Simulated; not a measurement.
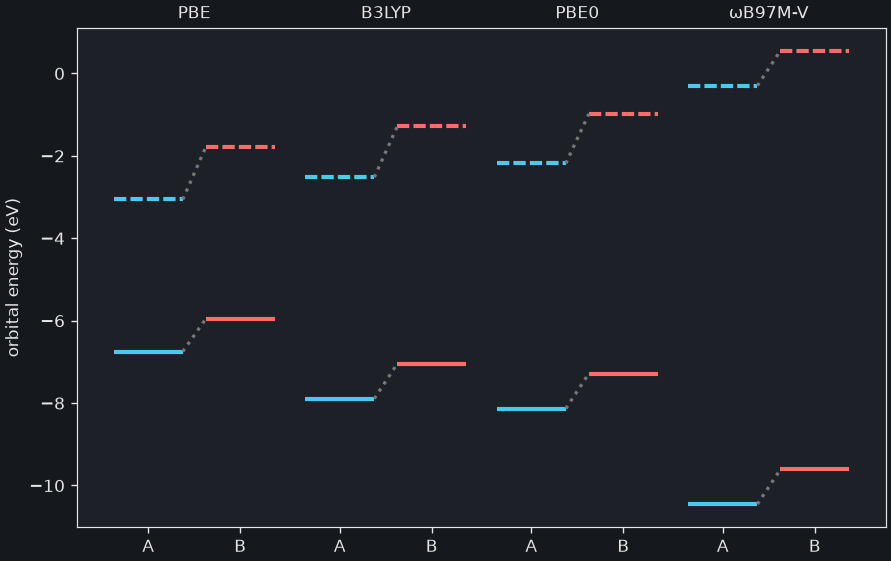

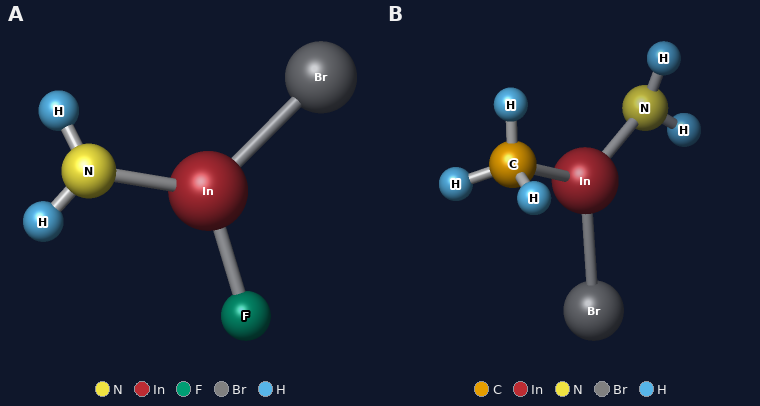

One change: A, InNH₂BrF (SMILES [NH2][In]([F])[Br]), becomes B, CH₅BrInN (SMILES [CH3][In]([NH2])[Br]). F on In is replaced by CH₃. HOMO (solid) and LUMO (dashed) computed in def2-TZVPP at PBE0-D4/def2-TZVP geometries, both minima by their frequencies, gas phase. Empty levels above zero depend strongly on the basis.

Q: What does the change do to HOMO and LUMO?

A: PBE: the HOMO rises by 0.79 eV, the LUMO rises by 1.27 eV, and the separation goes from 3.69 to 4.17 eV. B3LYP: the HOMO rises by 0.85 eV, the LUMO rises by 1.23 eV, and the separation goes from 5.37 to 5.76 eV. PBE0: the HOMO rises by 0.85 eV, the LUMO rises by 1.20 eV, and the separation goes from 5.95 to 6.30 eV. ωB97M-V: the HOMO rises by 0.84 eV, the LUMO rises by 0.85 eV, and the separation goes from 10.15 to 10.16 eV.

Q: Do the functionals agree on the effect?

A: They agree on the direction for both levels; the HOMO shift lies between 0.79 and 0.85 eV and the LUMO shift between 0.85 and 1.27 eV, while the separations themselves differ by up to 6.5 eV between functionals.

Caveats: core potentials past krypton; spin-orbit coupling is left out, and with In it can shift these values.
